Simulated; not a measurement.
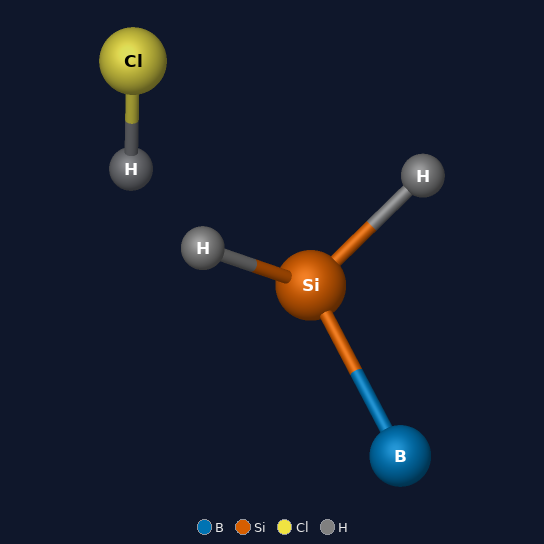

Charge 0, doublet. Computed geometry: PBE0-D4/def2-TZVP optimisation. No frequency run is at hand to confirm it as a minimum. Method: UKS PBE0-D4/def2-TZVPP.

Predict the main results.

The species is BClH3Si.
- HOMO energy (Kohn–Sham orbital): −6.46 eV
- ⟨S²⟩ of the determinant: 0.808

Cost: the PBE0-D4/def2-TZVPP run behind this (6 atoms in its input) took 5.5 s on 2 threads of Intel Xeon Platinum 8488C. The host was shared, so the time is rough. The program was a development build.
